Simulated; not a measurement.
# Breaking a chain at one bond: linear Ga chain

Runs of a linear Ga chain, by RPBE; each point is a run of its own. Both spins are treated alike. The vertical scale is logarithmic.

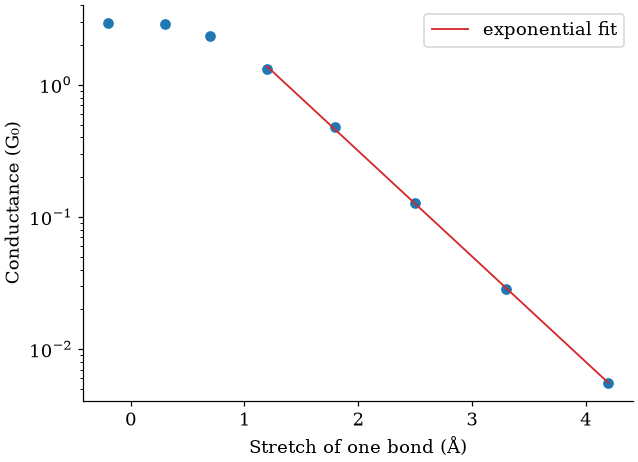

With the bond near its usual length the chain conducts 2.95 G₀; stretched by 4.2 Å it has 0.0056 G₀ left. Beyond 0.9 Å of stretch the conductance falls by a factor e for every 0.54 Å, which is a decay of β = 1.84 per Å.

```
Stretch of one bond (Å)  Conductance (G₀)
                   −0.2              2.95
                    0.3              2.87
                    0.7              2.32
                    1.2              1.32
                    1.8             0.482
                    2.5             0.128
                    3.3            0.0284
                    4.2           0.00556
```

Values given without a source come from calculations.

Measured cost of this study's runs, whether or not they are used above (SCF, transmission and DOS, RPBE, Ga, 13 atoms, k-mesh 1×1×4, cutoff 420 eV): 8 runs, 51 to 66 s each, on 4 threads of Arm Neoverse V1, shared host.
